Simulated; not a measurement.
Single-point calculation of GaN

System: GaN (8 atoms in the cell).
Method: DFT PBE, scalar-relativistic, plane waves, PAW, no spin polarisation.

The structure was made by swapping elements on the sites of another compound; it need not be a known phase. It belongs to a series of runs on one base structure; here: FeSi (B20) type (P2_13, No. 198). Figures and captions count atoms from 1; the log counts them from 0 in places.

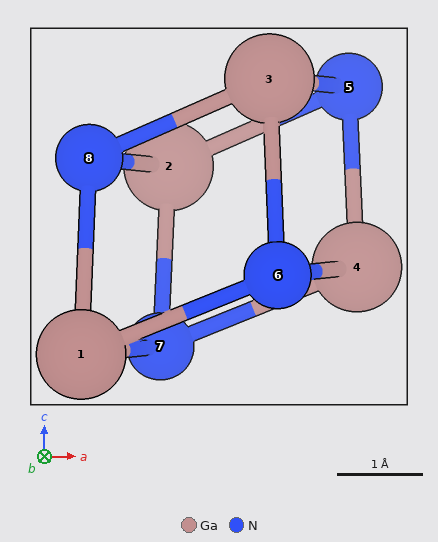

*The structure (ball-and-stick view of the cell of the calculation, along the b axis; atoms are numbered from 1 in the order of the input).*

### Input file
```yaml
crystal:
  lattice:
    - [4.4468038801, 0.0, 0.0]
    - [0.0, 4.4468038801, 0.0]
    - [0.0, 0.0, 4.4468038801]
  atoms:
    - { symbol: Ga, position: [0.134, 0.134, 0.134] }
    - { symbol: Ga, position: [0.366, 0.866, 0.634] }
    - { symbol: Ga, position: [0.634, 0.366, 0.866] }
    - { symbol: Ga, position: [0.866, 0.634, 0.366] }
    - { symbol: "N", position: [0.8445, 0.8445, 0.8445] }
    - { symbol: "N", position: [0.6555, 0.1555, 0.3445] }
    - { symbol: "N", position: [0.3445, 0.6555, 0.1555] }
    - { symbol: "N", position: [0.1555, 0.3445, 0.6555] }
basis:
  ecutwfc: 420
kpoints:
  mp_grid: { grid: [4, 4, 4] }
hamiltonian:
  xc: pbe
scf:
  occupations: { method: gaussian, width: 0.1 }
  lower_state_search: "off"
output:
  forces: true
  stress: true
  eigenvalues: true
```

Launch command:
```bash
dft run input.yaml --threads 1 --pin off --max-ram 2560MiB --backend cpu --events-out ev --progress --plain --runs-dir out
```

### Output
```
Engine: dft, x86_64-unknown-linux-gnu
Pseudopotentials: kind: paw
Pseudopotential: Ga, paw, valence charge 13, recommended cutoff 420 eV (normal), Ga.paw
Pseudopotential: N, paw, valence charge 5, recommended cutoff 420 eV (normal), N.paw
Functional definition: PBE
  parameter kappa = 0.804
  parameter beta = 0.06672455060314922
  exchange = pbe_x(kappa = kappa, mu = beta*pi^2/3)
  correlation = pbe_c(beta = beta)
Crystal: 8 atoms, lattice volume = 87.931 Å³
Basis set: ecut = 420 eV, 1743 PW (Γ), exchange–correlation on 60×60×60 points (8 copies of the dense FFT grid, shifted against one another)
Bands: 44, of which v1, the nominal top of the filled ones, is band 36 counted from 1 (35 counted from 0)
Symmetry: 12 space group operations
Space group: P213 (ITA 198), of the structure as read, at distance tolerance 4.4e-5 Å
k-points: 11 of 64 (time reversal used)
Non-local potential: Ga, projectors of the file, l = 0: 2, l = 1: 2, l = 2: 3, l = 3: 1
Non-local potential: N, projectors of the file, l = 0: 2, l = 1: 2, l = 2: 1
PAW form: soft (Blöchl's): semilocal exchange-correlation on the pseudo side does not see the compensation charge
PAW one-centre angular grid: Ga, 590 points (default); XC on 64 Gauss nodes
PAW one-centre angular grid: N, 110 points (default); XC on 64 Gauss nodes
Initial density: superposition of atomic densities (neutral atoms: chi_scale 0, normalization atom), corrected by the library's trained network
Initial wavefunctions: pseudopotential atomic-orbital guess
Functional: x = pbe(κ = 0.804, μ = 0.2195149727645171), c = pbe(β = 0.06672455060314922)
SCF iter   1: F=—  HF=-16658.857735 eV  |F-HF|=—  |Δ(HF+E_count)|=         —  Δρ=9.22e-3  dr2=9.07e-2  ethr=1.77e-3  ⟨swp⟩=5.4  Hψ=1625  notcnv=0
preconditioner: auto → Resta (q_TF=auto, 2.639 Å⁻¹)  ε∞=6.5  [insulator: Δε(μ)=0.579 eV  Ē_g=14.385 eV  σ=0.100 eV  W_gap=0.94  n_scr=26 (ndim 8)  ℏωp=33.6 eV  f_vac=0.000  D(μ)=0.92/eV (n_scr^D=0)  ε∞_Penn≈6.5]
SCF iter   2: F=—  HF=-16658.843946 eV  |F-HF|=—  |Δ(HF+E_count)|=   1.38e-2  Δρ=4.53e-3  dr2=1.98e-2  ethr=1.26e-4  ⟨swp⟩=1.0  Hψ=572  notcnv=0
SCF iter   3: F=—  HF=-16658.840876 eV  |F-HF|=—  |Δ(HF+E_count)|=   3.07e-3  Δρ=7.07e-4  dr2=4.50e-4  ethr=2.75e-5  ⟨swp⟩=2.0  Hψ=565  notcnv=0
automatic band count: iteration 3 solves 43 bands in place of 44: the levels show a gap, and the empty bands left out lie too high to hold charge; the band table lists the bands solved (type scf.n_extra_bands for more)
SCF iter   4: F=—  HF=-16658.840828 eV  |F-HF|=—  |Δ(HF+E_count)|=   4.76e-5  Δρ=3.64e-4  dr2=4.42e-5  ethr=6.25e-7  ⟨swp⟩=2.0  Hψ=846  notcnv=0
SCF iter   5: F=—  HF=-16658.840770 eV  |F-HF|=—  |Δ(HF+E_count)|=   5.85e-5  Δρ=5.67e-5  dr2=1.86e-6  ethr=6.13e-8  ⟨swp⟩=2.3  Hψ=806  notcnv=0
SCF iter   6: F=—  HF=-16658.840918 eV  |F-HF|=—  |Δ(HF+E_count)|=   1.48e-4  Δρ=1.30e-5  dr2=9.54e-8  ethr=1.39e-10  ⟨swp⟩=7.0  Hψ=2189  notcnv=0
SCF iter   7: F=-16658.840918 eV  HF=-16658.840918 eV  |F-HF|=1.64e-9  |Δ(HF+E_count)|=   1.30e-8  Δρ=2.34e-6  dr2=4.56e-9  ethr=1.32e-10  ⟨swp⟩=2.1  Hψ=1744  notcnv=0
SCF 1 converged in 7 iterations: F = -16658.840918 eV  dr2 = 4.56e-9
  greatest PAW one-centre occupation: 0.996 electrons in one spin orbital (limit 2), on the Ga atom at site 3 (counted from 0), in its partial waves of l = 2
SCF converged after 7 iterations
Free energy (F): -16658.840918 eV
Harris-Foulkes:  -16658.840918 eV  (|F-HF|=1.64e-9)
Internal energy: -16658.836352 eV  (E = F + TS)
E sigma→0 (E₀):  -16658.838635 eV
Entropy (-TS):   -0.004566 eV (-0.571 meV/atom)
Fermi energy:    11.228530 eV
--- Per-component energies (eV) ---
  E_band       = 17.385427
  E_kinetic    = 960.024992
  E_local      = -7167.626422  (includes V_loc(G=0)·N_el)
  E_nonlocal   = 1900.019645
  E_hartree    = 3299.552678
  E_xc         = -507.300683
  E_vxc        = -525.933856  (∫ρ·V_xc dr)
  E_paw        = -8478.364079  (= ΣΔE_a)
  E_vpaw       = -1748.204809  (= ΣTr[D̂ρ^β])
  E_aug_tail   = 0.000107  (compensation charges beyond the density's cutoff)
  E_ewald      = -6665.142589
  E_smearing   = -0.004566  (= −TS)
  E_closure    = 0.000000  (closes the sum)
  Σ components = -16658.840918   (vs F -16658.840918, Δ=0.00e0)
--- Forces (eV/Å), atoms counted from 1 ---
  atom   1  Ga     0.06797948     0.06797948     0.06797948
  atom   2  Ga    -0.06797948    -0.06797948     0.06797948
  atom   3  Ga     0.06797948    -0.06797948    -0.06797948
  atom   4  Ga    -0.06797948     0.06797948    -0.06797948
  atom   5  N     -1.46150337    -1.46150337    -1.46150337
  atom   6  N      1.46150337     1.46150337    -1.46150337
  atom   7  N     -1.46150337     1.46150337     1.46150337
  atom   8  N      1.46150337    -1.46150337     1.46150337
  max |Σ_I F_I| component: 0.00e0 eV/Å
--- Stress (GPa, compression-positive) ---
       -6.155150      -0.000000       0.000000
       -0.000000      -6.155150       0.000000
        0.000000      -0.000000      -6.155150
  P = ⅓ Tr σ = -6.1551 GPa (-61.551 kbar)
--- Band table (eV; the first three rows and the last of 11) ---
  k-point 0: bands = ["-5.1130", "-4.1407", "-4.1407", "-4.1407", "-3.9371", "-3.9371", "-3.9371", "-3.8238", "-3.7790", "-3.7790", "-3.7790", "-3.6970", "-3.6970", "-3.6216", "-3.6216", "-3.6216", "-3.5573", "-3.5573", "-3.5573", "-3.5013", "-3.5013", "-1.0595", "-1.0595", "-1.0595", "4.4993", "4.4993", "4.4993", "7.7537", "7.9483", "7.9483", "7.9483", "9.3375", "9.3375", "9.7444", "9.7444", "9.7444", "10.9497", "12.8059", "12.8059", "12.8059", "14.8866", "14.8866", "14.8866"]
  k-point 1: bands = ["-4.8009", "-4.2162", "-4.1480", "-4.1249", "-3.9162", "-3.9128", "-3.8741", "-3.8178", "-3.7725", "-3.7463", "-3.7449", "-3.7242", "-3.7045", "-3.6927", "-3.6328", "-3.6165", "-3.5833", "-3.5380", "-3.5119", "-3.4927", "-3.4863", "-2.0269", "-0.9707", "-0.7882", "3.7597", "4.7290", "6.2549", "6.5044", "7.1478", "7.3765", "7.8699", "9.1823", "9.4753", "10.0060", "10.1567", "10.2798", "11.6711", "11.8616", "13.1207", "13.1983", "14.1460", "15.1633", "17.2388"]
  k-point 2: bands = ["-4.3306", "-4.3306", "-4.1080", "-4.1080", "-3.8981", "-3.8981", "-3.7882", "-3.7882", "-3.7830", "-3.7830", "-3.6982", "-3.6982", "-3.6571", "-3.6571", "-3.6405", "-3.6405", "-3.5809", "-3.5809", "-3.4612", "-3.4612", "-3.2581", "-3.2581", "-0.8120", "-0.8120", "4.2949", "4.2949", "6.4774", "6.4774", "6.6851", "6.6851", "8.4259", "8.4259", "9.8096", "9.8096", "10.2759", "10.2759", "12.5399", "12.5399", "13.1261", "13.1261", "14.5947", "14.5947", "18.3480"]
  k-point 10: bands = ["-4.0335", "-4.0335", "-4.0335", "-4.0335", "-3.8658", "-3.8658", "-3.8658", "-3.8658", "-3.8472", "-3.8472", "-3.8472", "-3.8472", "-3.5658", "-3.5658", "-3.5658", "-3.5658", "-3.5654", "-3.5654", "-3.5654", "-3.5654", "-2.0038", "-2.0038", "-2.0038", "-2.0038", "3.1806", "3.1806", "3.1806", "3.1806", "9.3217", "9.3217", "9.3217", "9.3217", "11.0644", "11.0644", "11.0644", "11.0644", "13.5884", "13.5884", "13.5884", "13.5884", "16.4584", "16.4584", "16.4584"]
```

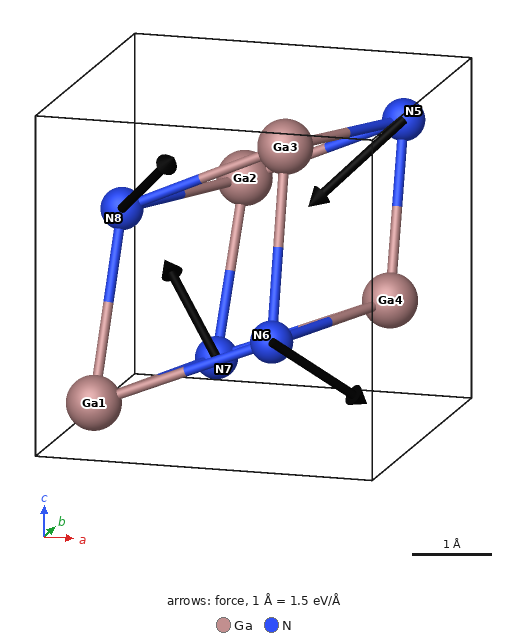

*Forces on the atoms as black arrows (ball-and-stick view of the cell of the calculation, seen slightly off an axis; atoms are numbered from 1 in the order of the input); the smallest are left out.*

The largest act on all 4 N atoms (2.53 eV/Å). The geometry is not a stationary point of this energy.

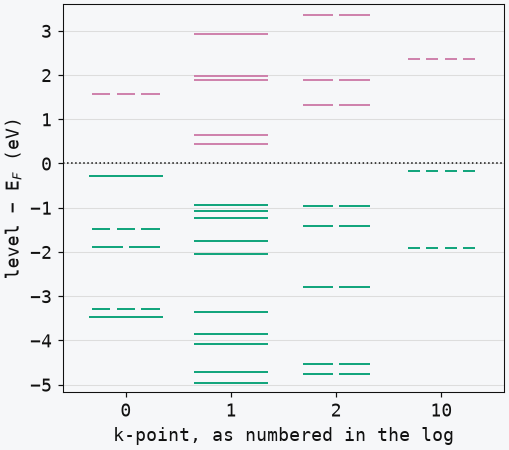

*Kohn–Sham levels near the Fermi level (dotted) at the few k-points that the log prints; levels within 0.02 eV of each other stand side by side.*

The system is metallic on the full mesh.

### Results in brief

```tsv
quantity	value
outcome	converged
space group (tolerance 0.01 Å)	P2₁3 (198)
electrons treated	72
free energy	−16658.8409 eV
Fermi energy	11.229 eV
gap on the k-point mesh	none (metallic)
pressure	−6.16 GPa
largest force (length of the vector)	2.531 eV/Å
hardware	1 thread of Intel Xeon (Granite Rapids), 192 GiB of memory available, shared host
wall time	2 s
peak memory	0.36 GiB
```

### Notes

The cell is under a tension of 6.2 GPa at this level, so it is not at its equilibrium volume.
